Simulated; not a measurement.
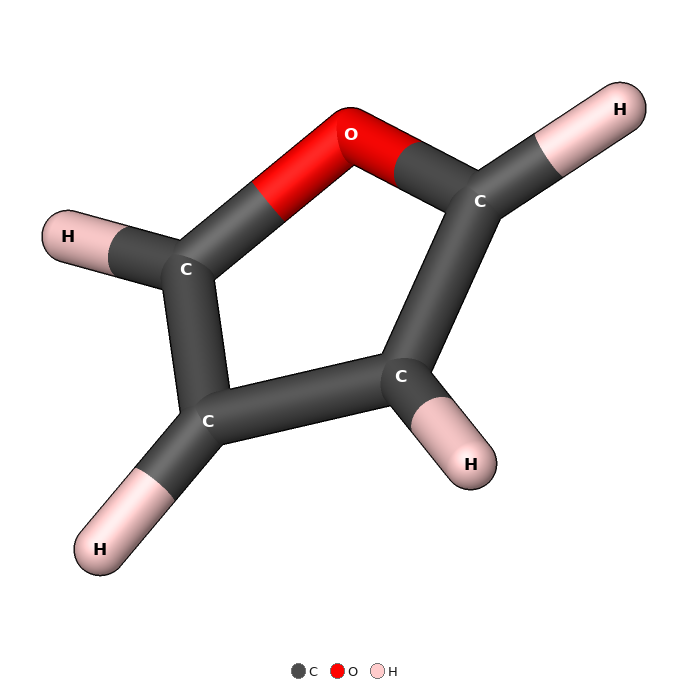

Computed geometry: PBE0-D4/def2-TZVP optimisation. No frequency run is at hand to confirm it as a minimum. Level of theory: RKS PBE0-D4/def2-TZVP.

Predict the main results.

The species is C₄H₄O.
- dipole moment: 0.57 D
- dispersion correction: −14.1 kJ/mol

Run time: the PBE0-D4/def2-TZVP relaxation behind this (9 atoms in its input) took 6 s (wall time) on one NVIDIA H100 GPU, with 2 threads of AMD EPYC 7R13. The host and GPU were shared, and the program was a development build.
